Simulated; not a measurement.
# Run report: TiSi$_{16}$, geometry relaxation (part 3 of 3)

Continued. System: TiSi$_{16}$ (defect cell, 17 atoms in the cell). Method: DFT PBE, scalar-relativistic, plane waves, PAW, PAW set soft_1, no spin polarisation; cutoff 420 eV, 2×2×2 k-mesh, Gaussian smearing of 0.02 eV. It belongs to a series of runs on one base structure; here: end point B relaxed.

Geometry of the input (Å; fractional positions):
```
0.0000  5.4300  5.4300
5.4300  0.0000  5.4300
5.4300  5.4300  0.0000
Si 0.0000  0.0000  0.0000
Si 0.1250  0.1250  0.1250
Si -0.0000  0.0000  0.5000
Si 0.1250  0.1250  0.6250
Si -0.0000  0.5000  0.0000
Si 0.1250  0.6250  0.1250
Si -0.0000  0.5000  0.5000
Si 0.1250  0.6250  0.6250
Si 0.5000  -0.0000  0.0000
Si 0.6250  0.1250  0.1250
Si 0.5000  0.0000  0.5000
Si 0.6250  0.1250  0.6250
Si 0.5000  0.5000  0.0000
Si 0.6250  0.6250  0.1250
Si 0.5000  0.5000  0.5000
Si 0.6250  0.6250  0.6250
Ti 0.3152  0.3082  0.8202
```

### Trajectory as extended XYZ, continued
```
17
Lattice="0.0000 5.4300 5.4300 5.4300 0.0000 5.4300 5.4300 5.4300 0.0000" Properties=species:S:1:pos:R:3:forces:R:3 step=8 energy=-12669.82856
Si    0.0070    0.0072   -0.0092   -0.0285  -0.0283  -0.0150
Si    1.3945    1.3979    1.2806   -0.0990  -0.0954   0.0002
Si    2.7926    2.7957    0.0751   -0.0096  -0.0082  -0.0098
Si    4.1361    4.1363    1.4206   -0.0725  -0.0716  -0.0731
Si    2.8349   -0.1182    2.5904   -0.7721   0.0498   0.0518
Si    4.0796    1.2741    3.9879    0.1348  -0.0180  -0.0173
Si    5.4377    2.7076    2.7221   -0.0300  -0.0128  -0.0299
Si    6.8253    4.0029    4.1077   -0.0936  -0.0134  -0.0950
Si   -0.1232    2.8386    2.5894    0.0541  -0.7774   0.0544
Si    1.2729    4.0791    3.9874   -0.0185   0.1403  -0.0182
Si    2.7063    5.4372    2.7215   -0.0143  -0.0290  -0.0292
Si    3.9983    6.8280    4.1070   -0.0049  -0.0931  -0.0981
Si    2.5739    2.5734    5.2890    0.2422   0.2452   0.2404
Si    3.8903    3.8955    6.6025    0.0074   0.0069   0.0072
Si    5.3078    5.3118    5.5466    0.0489   0.0471  -0.7682
Si    6.7031    6.7038    6.7941   -0.0160  -0.0166   0.1329
Ti    6.5902    6.5944    3.8728    0.6710   0.6740   0.6665
17
Lattice="0.0000 5.4300 5.4300 5.4300 0.0000 5.4300 5.4300 5.4300 0.0000" Properties=species:S:1:pos:R:3:forces:R:3 step=9 energy=-12670.12988
Si   -0.0079   -0.0073   -0.0176   -0.0330  -0.0275  -0.0541
Si    1.3766    1.3801    1.2742   -0.0483  -0.0447   0.0211
Si    2.7799    2.7830    0.0625   -0.1131  -0.1129  -0.1137
Si    4.1166    4.1170    1.4009    0.0361   0.0363   0.0365
Si    2.7445   -0.1129    2.5966   -0.1848   0.0408   0.0428
Si    4.0770    1.2683    3.9820    0.0696   0.0195   0.0236
Si    5.4228    2.6993    2.7070   -0.0325  -0.0564  -0.0350
Si    6.8074    3.9955    4.0897   -0.0419   0.0094  -0.0425
Si   -0.1171    2.7482    2.5958    0.0445  -0.1849   0.0448
Si    1.2672    4.0779    3.9816    0.0187   0.0680   0.0205
Si    2.6981    5.4228    2.7065   -0.0547  -0.0276  -0.0356
Si    3.9916    6.8103    4.0891    0.0157  -0.0421  -0.0464
Si    2.6298    2.6300    5.3446    0.1935   0.1975   0.1911
Si    3.9271    3.9319    6.6394    0.2178   0.2150   0.2181
Si    5.3135    5.3170    5.4563    0.0421   0.0404  -0.1858
Si    6.6973    6.6980    6.7909    0.0244   0.0221   0.0702
Ti    6.7030    6.7065    3.9858   -0.1540  -0.1529  -0.1554
17
Lattice="0.0000 5.4300 5.4300 5.4300 0.0000 5.4300 5.4300 5.4300 0.0000" Properties=species:S:1:pos:R:3:forces:R:3 step=10 energy=-12670.20319
Si   -0.0512   -0.0489   -0.0294   -0.0085  -0.0120   0.1017
Si    1.3256    1.3292    1.2729   -0.0522  -0.0518   0.1240
Si    2.6972    2.6989   -0.0189    0.1221   0.1242   0.1198
Si    4.0457    4.0466    1.3303   -0.0653  -0.0673  -0.0635
Si    2.7147   -0.0806    2.6314    0.1108  -0.1138  -0.1024
Si    4.0786    1.3082    4.0218   -0.1759   0.0663   0.0643
Si    5.3798    2.6862    2.6632   -0.0080   0.1059  -0.0067
Si    6.7573    3.9898    4.0398   -0.0505   0.1209  -0.0530
Si   -0.0831    2.7187    2.6308   -0.1114   0.1138  -0.1061
Si    1.3064    4.0816    4.0209    0.0654  -0.1751   0.0654
Si    2.6857    5.3816    2.6627    0.1036  -0.0114  -0.0066
Si    3.9886    6.7600    4.0389    0.1216  -0.0502  -0.0531
Si    2.7159    2.7182    5.4288    0.0244   0.0255   0.0240
Si    4.0293    4.0331    6.7414   -0.0033   0.0029  -0.0087
Si    5.3480    5.3499    5.4262   -0.1042  -0.1103   0.1103
Si    6.7382    6.7390    6.7913    0.0642   0.0663  -0.1776
Ti    6.7508    6.7539    4.0334   -0.0327  -0.0338  -0.0317
17
Lattice="0.0000 5.4300 5.4300 5.4300 0.0000 5.4300 5.4300 5.4300 0.0000" Properties=species:S:1:pos:R:3:forces:R:3 step=11 energy=-12670.21418
Si   -0.0549   -0.0527   -0.0249    0.0040   0.0038   0.0252
Si    1.3206    1.3243    1.2835   -0.0261  -0.0215   0.0031
Si    2.6940    2.6952   -0.0216    0.0312   0.0323   0.0288
Si    4.0366    4.0368    1.3220   -0.0077  -0.0097  -0.0058
Si    2.7232   -0.0832    2.6301   -0.0113  -0.0174  -0.0027
Si    4.0669    1.3169    4.0308    0.0019   0.0177   0.0176
Si    5.3770    2.6900    2.6604    0.0051   0.0273   0.0050
Si    6.7534    3.9989    4.0355   -0.0197   0.0012  -0.0249
Si   -0.0858    2.7281    2.6287   -0.0156  -0.0108  -0.0078
Si    1.3148    4.0701    4.0296    0.0157   0.0002   0.0164
Si    2.6897    5.3783    2.6594    0.0266   0.0046   0.0046
Si    3.9983    6.7556    4.0341    0.0018  -0.0179  -0.0276
Si    2.7214    2.7244    5.4338   -0.0466  -0.0490  -0.0452
Si    4.0330    4.0378    6.7439   -0.0120  -0.0052  -0.0184
Si    5.3469    5.3481    5.4338   -0.0054  -0.0123  -0.0127
Si    6.7473    6.7482    6.7790    0.0188   0.0196   0.0029
Ti    6.7451    6.7487    4.0271    0.0394   0.0369   0.0416
17
Lattice="0.0000 5.4300 5.4300 5.4300 0.0000 5.4300 5.4300 5.4300 0.0000" Properties=species:S:1:pos:R:3:forces:R:3 step=12 energy=-12670.21500
Si   -0.0545   -0.0525   -0.0216   -0.0045  -0.0035  -0.0067
Si    1.3193    1.3238    1.2846   -0.0047   0.0006   0.0141
Si    2.6966    2.6972   -0.0183   -0.0012   0.0011  -0.0044
Si    4.0376    4.0368    1.3243    0.0068   0.0030   0.0099
Si    2.7228   -0.0853    2.6299    0.0094  -0.0091   0.0077
Si    4.0680    1.3164    4.0317    0.0071  -0.0055  -0.0021
Si    5.3788    2.6921    2.6624   -0.0022  -0.0043  -0.0025
Si    6.7545    3.9990    4.0355    0.0030   0.0008  -0.0022
Si   -0.0887    2.7282    2.6268   -0.0103   0.0126  -0.0006
Si    1.3136    4.0708    4.0292   -0.0075   0.0038  -0.0048
Si    2.6922    5.3792    2.6608   -0.0049  -0.0024  -0.0037
Si    3.9989    6.7564    4.0329    0.0069   0.0048  -0.0057
Si    2.7179    2.7212    5.4298   -0.0088  -0.0138  -0.0069
Si    4.0287    4.0358    6.7374    0.0007   0.0075  -0.0064
Si    5.3473    5.3476    5.4324    0.0062  -0.0009   0.0031
Si    6.7485    6.7489    6.7802   -0.0011  -0.0016   0.0079
Ti    6.7459    6.7500    4.0273    0.0052   0.0068   0.0033
17
Lattice="0.0000 5.4300 5.4300 5.4300 0.0000 5.4300 5.4300 5.4300 0.0000" Properties=species:S:1:pos:R:3:forces:R:3 step=13 energy=-12670.21543
Si   -0.0545   -0.0533   -0.0181   -0.0073  -0.0036  -0.0149
Si    1.3180    1.3243    1.2882   -0.0040   0.0079   0.0077
Si    2.6982    2.6972   -0.0147   -0.0058  -0.0006  -0.0153
Si    4.0393    4.0359    1.3291    0.0048   0.0008   0.0073
Si    2.7244   -0.0873    2.6306    0.0172  -0.0132   0.0245
Si    4.0696    1.3135    4.0323    0.0038  -0.0183  -0.0030
Si    5.3810    2.6904    2.6650   -0.0019  -0.0059  -0.0026
Si    6.7572    3.9978    4.0362    0.0148   0.0027   0.0034
Si   -0.0926    2.7326    2.6245   -0.0087   0.0163   0.0145
Si    1.3105    4.0721    4.0281   -0.0218   0.0024  -0.0108
Si    2.6926    5.3796    2.6624   -0.0078  -0.0010  -0.0052
Si    3.9995    6.7590    4.0318    0.0046   0.0184  -0.0046
Si    2.7150    2.7185    5.4258    0.0148   0.0037   0.0147
Si    4.0253    4.0367    6.7295   -0.0028   0.0139  -0.0177
Si    5.3493    5.3486    5.4300    0.0107  -0.0035   0.0065
Si    6.7491    6.7480    6.7808   -0.0027  -0.0063   0.0001
Ti    6.7453    6.7519    4.0239   -0.0078  -0.0138  -0.0045
17
Lattice="0.0000 5.4300 5.4300 5.4300 0.0000 5.4300 5.4300 5.4300 0.0000" Properties=species:S:1:pos:R:3:forces:R:3 step=14 energy=-12670.12601 accepted=F
Si   -0.0597   -0.0775    0.0683    0.0677   0.0365  -0.1022
Si    1.2870    1.3357    1.3689    0.1893   0.1725  -0.4518
Si    2.7293    2.6950    0.0634   -0.1606  -0.1715  -0.1384
Si    4.0709    4.0048    1.4411   -0.1081   0.0111  -0.1954
Si    2.7665   -0.1313    2.6522   -0.0160   0.0281   0.1367
Si    4.1094    1.2415    4.0513   -0.1342  -0.0380  -0.1179
Si    5.4337    2.6465    2.7248    0.0160  -0.0950   0.0794
Si    6.8232    3.9687    4.0517    0.1406   0.0668   0.0918
Si   -0.1829    2.8381    2.5768    0.1412  -0.1007   0.2713
Si    1.2344    4.1019    4.0048   -0.0364   0.0593  -0.1423
Si    2.6978    5.3903    2.6970   -0.0979   0.0018   0.0847
Si    4.0093    6.8226    4.0024   -0.1715   0.1496   0.1189
Si    2.6596    2.6649    5.3339    0.4005   0.4005   0.4150
Si    3.9545    4.0681    6.5502    0.0366   0.1084   0.1367
Si    5.3963    5.3729    5.3704   -0.0260  -0.0247   0.0488
Si    6.7663    6.7290    6.7833    0.0014  -0.0892  -0.1707
Ti    6.7316    6.7941    3.9449   -0.2424  -0.5155  -0.0645
17
Lattice="0.0000 5.4300 5.4300 5.4300 0.0000 5.4300 5.4300 5.4300 0.0000" Properties=species:S:1:pos:R:3:forces:R:3 step=15 energy=-12670.21584
Si   -0.0538   -0.0533   -0.0143   -0.0064  -0.0030  -0.0119
Si    1.3167    1.3255    1.2943   -0.0041   0.0080  -0.0149
Si    2.6987    2.6968   -0.0107   -0.0018  -0.0008  -0.0149
Si    4.0417    4.0345    1.3334   -0.0030  -0.0025  -0.0051
Si    2.7271   -0.0904    2.6333    0.0176  -0.0108   0.0245
Si    4.0720    1.3097    4.0325   -0.0058  -0.0239   0.0054
Si    5.3837    2.6875    2.6671   -0.0014  -0.0006  -0.0029
Si    6.7602    3.9958    4.0369    0.0186   0.0062   0.0089
Si   -0.0982    2.7392    2.6236   -0.0011   0.0070   0.0232
Si    1.3065    4.0744    4.0261   -0.0271  -0.0046  -0.0021
Si    2.6936    5.3796    2.6638   -0.0022   0.0014  -0.0037
Si    3.9994    6.7626    4.0308   -0.0008   0.0220   0.0010
Si    2.7118    2.7153    5.4208    0.0414   0.0287   0.0339
Si    4.0214    4.0386    6.7199   -0.0032   0.0115  -0.0154
Si    5.3519    5.3498    5.4271    0.0021  -0.0086   0.0045
Si    6.7503    6.7459    6.7810   -0.0029  -0.0028  -0.0167
Ti    6.7443    6.7538    4.0199   -0.0199  -0.0274  -0.0139
17
Lattice="0.0000 5.4300 5.4300 5.4300 0.0000 5.4300 5.4300 5.4300 0.0000" Properties=species:S:1:pos:R:3:forces:R:3 step=16 energy=-12670.21624
Si   -0.0579   -0.0604   -0.0051    0.0061   0.0034  -0.0080
Si    1.3116    1.3239    1.2996    0.0136   0.0007  -0.0069
Si    2.6952    2.6916   -0.0101    0.0039  -0.0026   0.0031
Si    4.0360    4.0266    1.3394   -0.0012  -0.0040  -0.0036
Si    2.7341   -0.0939    2.6417   -0.0019   0.0112  -0.0080
Si    4.0760    1.3034    4.0399    0.0087  -0.0001   0.0007
Si    5.3853    2.6816    2.6693    0.0032  -0.0082  -0.0078
Si    6.7666    3.9924    4.0337   -0.0035   0.0028   0.0164
Si   -0.1039    2.7468    2.6254    0.0061  -0.0080  -0.0033
Si    1.3002    4.0751    4.0289   -0.0026   0.0042   0.0184
Si    2.6882    5.3793    2.6634   -0.0010  -0.0008  -0.0026
Si    3.9954    6.7702    4.0217    0.0038  -0.0012   0.0380
Si    2.7197    2.7194    5.4204   -0.0074  -0.0068  -0.0200
Si    4.0259    4.0507    6.7127    0.0027  -0.0082   0.0043
Si    5.3545    5.3526    5.4145   -0.0048   0.0079  -0.0067
Si    6.7543    6.7489    6.7733   -0.0267   0.0070   0.0016
Ti    6.7462    6.7571    4.0166    0.0010   0.0026  -0.0156
17
Lattice="0.0000 5.4300 5.4300 5.4300 0.0000 5.4300 5.4300 5.4300 0.0000" Properties=species:S:1:pos:R:3:forces:R:3 step=17 energy=-12670.21658
Si   -0.0562   -0.0583   -0.0074    0.0021  -0.0023  -0.0036
Si    1.3151    1.3242    1.2971    0.0047  -0.0011  -0.0001
Si    2.6979    2.6956   -0.0076    0.0038  -0.0014  -0.0033
Si    4.0369    4.0328    1.3409   -0.0043  -0.0016  -0.0014
Si    2.7337   -0.0946    2.6384    0.0033   0.0012   0.0000
Si    4.0763    1.3030    4.0365   -0.0023  -0.0009   0.0002
Si    5.3845    2.6845    2.6690    0.0018  -0.0016  -0.0024
Si    6.7666    3.9928    4.0356    0.0029  -0.0029   0.0033
Si   -0.1026    2.7428    2.6247   -0.0007   0.0003   0.0067
Si    1.3002    4.0739    4.0287   -0.0001   0.0003   0.0070
Si    2.6862    5.3831    2.6652    0.0036  -0.0029   0.0009
Si    3.9959    6.7696    4.0277   -0.0031   0.0017   0.0102
Si    2.7184    2.7165    5.4182   -0.0017   0.0049  -0.0082
Si    4.0254    4.0453    6.7133    0.0020  -0.0067  -0.0016
Si    5.3534    5.3506    5.4166   -0.0064   0.0050  -0.0030
Si    6.7498    6.7497    6.7733   -0.0056   0.0023  -0.0034
Ti    6.7457    6.7539    4.0153    0.0001   0.0058  -0.0012
17
Lattice="0.0000 5.4300 5.4300 5.4300 0.0000 5.4300 5.4300 5.4300 0.0000" Properties=species:S:1:pos:R:3:forces:R:3 step=18 energy=-12670.21658
Si   -0.0562   -0.0583   -0.0074    0.0021  -0.0023  -0.0036
Si    1.3151    1.3242    1.2971    0.0047  -0.0011  -0.0001
Si    2.6979    2.6956   -0.0076    0.0037  -0.0014  -0.0033
Si    4.0369    4.0328    1.3409   -0.0043  -0.0016  -0.0014
Si    2.7337   -0.0946    2.6384    0.0033   0.0012   0.0000
Si    4.0763    1.3030    4.0365   -0.0023  -0.0009   0.0002
Si    5.3845    2.6845    2.6690    0.0018  -0.0016  -0.0024
Si    6.7666    3.9928    4.0356    0.0029  -0.0029   0.0033
Si   -0.1026    2.7428    2.6247   -0.0007   0.0003   0.0067
Si    1.3002    4.0739    4.0287   -0.0001   0.0003   0.0070
Si    2.6862    5.3831    2.6652    0.0036  -0.0029   0.0009
Si    3.9959    6.7696    4.0277   -0.0031   0.0017   0.0102
Si    2.7184    2.7165    5.4182   -0.0017   0.0048  -0.0082
Si    4.0254    4.0453    6.7133    0.0020  -0.0067  -0.0016
Si    5.3534    5.3506    5.4166   -0.0064   0.0050  -0.0030
Si    6.7498    6.7497    6.7733   -0.0056   0.0023  -0.0034
Ti    6.7457    6.7539    4.0153    0.0001   0.0058  -0.0012
17
Lattice="0.0000 5.4300 5.4300 5.4300 0.0000 5.4300 5.4300 5.4300 0.0000" Properties=species:S:1:pos:R:3:forces:R:3 step=19 energy=-12670.21664
Si   -0.0562   -0.0582   -0.0069   -0.0002  -0.0003   0.0005
Si    1.3159    1.3240    1.2977    0.0025  -0.0034   0.0004
Si    2.6982    2.6961   -0.0065   -0.0007  -0.0002  -0.0001
Si    4.0364    4.0335    1.3418    0.0005   0.0013   0.0010
Si    2.7349   -0.0956    2.6383    0.0017  -0.0018  -0.0003
Si    4.0768    1.3026    4.0358   -0.0013  -0.0018  -0.0031
Si    5.3851    2.6846    2.6685    0.0000   0.0000   0.0004
Si    6.7674    3.9924    4.0361    0.0022   0.0000  -0.0041
Si   -0.1032    2.7426    2.6258   -0.0012   0.0008   0.0074
Si    1.2996    4.0744    4.0293    0.0016   0.0014  -0.0011
Si    2.6856    5.3841    2.6657   -0.0016   0.0008   0.0004
Si    3.9950    6.7703    4.0295   -0.0016  -0.0009  -0.0020
Si    2.7185    2.7167    5.4162   -0.0028   0.0042  -0.0024
Si    4.0259    4.0437    6.7123    0.0033  -0.0038  -0.0009
Si    5.3526    5.3506    5.4156   -0.0042   0.0028  -0.0002
Si    6.7491    6.7501    6.7718    0.0016  -0.0016   0.0020
Ti    6.7458    6.7534    4.0144    0.0002   0.0026   0.0020
17
Lattice="0.0000 5.4300 5.4300 5.4300 0.0000 5.4300 5.4300 5.4300 0.0000" Properties=species:S:1:pos:R:3:forces:R:3 step=20 energy=-12670.21669
Si   -0.0566   -0.0575   -0.0064   -0.0003   0.0005   0.0020
Si    1.3170    1.3230    1.2989    0.0020  -0.0038   0.0001
Si    2.6978    2.6969   -0.0051   -0.0015  -0.0005   0.0006
Si    4.0358    4.0349    1.3429    0.0005   0.0012  -0.0004
Si    2.7367   -0.0974    2.6377   -0.0011  -0.0020  -0.0016
Si    4.0771    1.3019    4.0345   -0.0002  -0.0030  -0.0025
Si    5.3852    2.6849    2.6679   -0.0008   0.0017   0.0017
Si    6.7682    3.9922    4.0356    0.0023   0.0018  -0.0049
Si   -0.1033    2.7420    2.6284   -0.0030   0.0027   0.0049
Si    1.2991    4.0756    4.0299   -0.0002   0.0005  -0.0026
Si    2.6843    5.3855    2.6660   -0.0007   0.0016   0.0005
Si    3.9933    6.7708    4.0310   -0.0001  -0.0004  -0.0050
Si    2.7185    2.7175    5.4139   -0.0041   0.0031   0.0036
Si    4.0279    4.0410    6.7114    0.0048  -0.0024  -0.0018
Si    5.3516    5.3509    5.4145   -0.0019   0.0026   0.0009
Si    6.7485    6.7507    6.7704    0.0051  -0.0027   0.0019
Ti    6.7465    6.7526    4.0139   -0.0008  -0.0010   0.0028
```

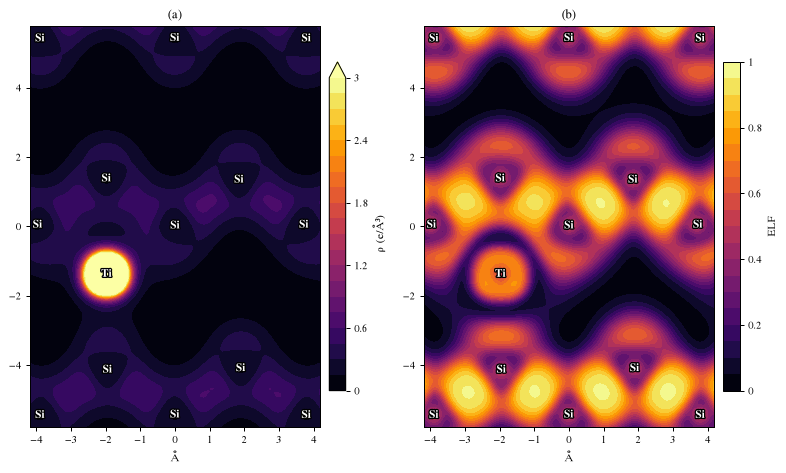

**Figure 1.** (a) valence electron density; (b) electron localisation function on the (101̄) plane of the calculation cell. Atoms in the plane: Si and Ti. Si–Si (2.27 Å): ρ is about 0.63 e/Å³ halfway, a local maximum along the line; the ELF peaks at about 0.95 between the atoms, as expected for localised, shared-pair bonding. Ti–Si (2.42 Å): ρ at the midpoint is about 0.39 e/Å³; the ELF is about 0.35 at the midpoint. Si–Si (2.32 Å): the density is about 0.6 e/Å³ at the midpoint, a local maximum along the line; the ELF peaks at about 0.95 between the atoms (a shared electron pair). Si–Si (2.39 Å): ρ is about 0.52 e/Å³ halfway, a local maximum along the line; the ELF peaks at about 0.90 between the atoms, which marks localised, shared-pair bonding. Ti–Si (2.76 Å): ρ is about 0.26 e/Å³ halfway; the ELF is about 0.35 at the midpoint. Away from the nuclei the density in this plane falls to 0.02 e/Å³ at its lowest. The strong features right at Ti lie inside the PAW spheres (semicore, d or f shells) and say nothing about bonding. The fields are those of the smooth PAW valence density.

### Results in brief

| quantity | value |
| --- | --- |
| outcome | converged |
| electrons treated | 76 |
| free energy | −12670.2167 eV |
| Fermi energy | 7.577 eV |
| final volume | 320.21 Å³ |
| largest force (length of the vector) at the end | 0.006 eV/Å |
| hardware | 1 thread of Arm Neoverse V2, 24 GiB of memory available, shared host |
| wall time | 2.4 min |
| peak memory | 0.58 GiB |

### Remarks

The k-point mesh may be coarse for a cell of this size, so the results may not be converged.
